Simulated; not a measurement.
```sh
dft run in.yaml --threads 2 --pin off --events-out ev --progress --plain --max-ram 4352MiB
```

```yaml
crystal:
  periodic: [false, false, false]
  atoms:
    - {symbol: C, position_ang: [0.938472, 0.875562, -0.228395]}
    - {symbol: C, position_ang: [0.224561, -0.153930, 0.235423]}
    - {symbol: Si, position_ang: [-0.569859, -1.276925, -1.055521]}
    - {symbol: O, position_ang: [-1.344568, -2.396281, -0.112884]}
    - {symbol: H, position_ang: [1.044772, 1.040920, -1.299865]}
    - {symbol: H, position_ang: [0.146210, -0.279343, 1.317901]}
    - {symbol: H, position_ang: [1.444273, 1.593368, 0.412741]}
    - {symbol: H, position_ang: [-1.287991, -2.325836, 0.844140]}
basis:
  gaussian: {orbitals: def2-TZVPP}
hamiltonian: {xc: r2scan, dispersion: d4}
```

Work out the structure from the coordinates.

It has 8 atoms: 2 carbon, 4 hydrogen, 1 oxygen and 1 silicon (C₂H₄OSi). This geometry has Cs symmetry. All atoms lie on one plane. Coordination: 2 C trigonal planar; 1 Si bent; 1 O bent.

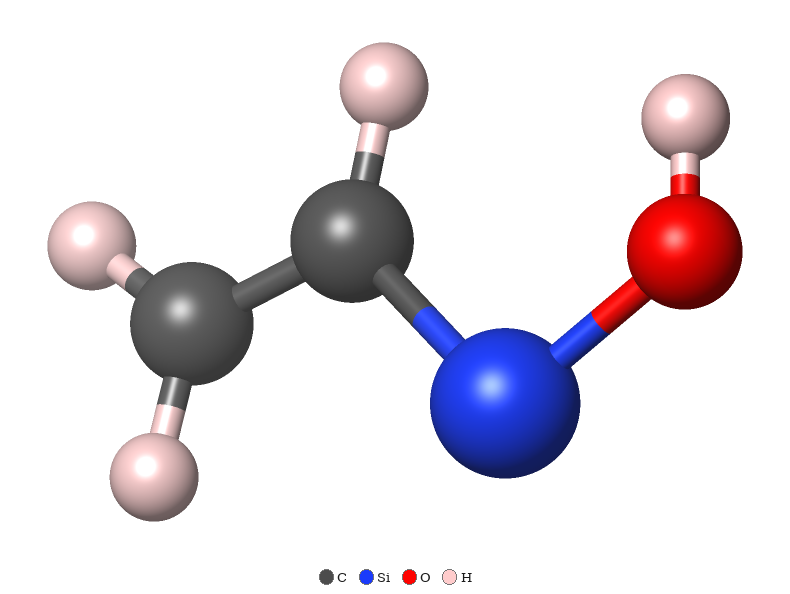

The r2SCAN-D4/def2-TZVPP run behind this (8 atoms in its input) took 4.1 s of wall time on 2 threads of Arm Neoverse V2. The host was shared, so the time is rough. The program was a development build.
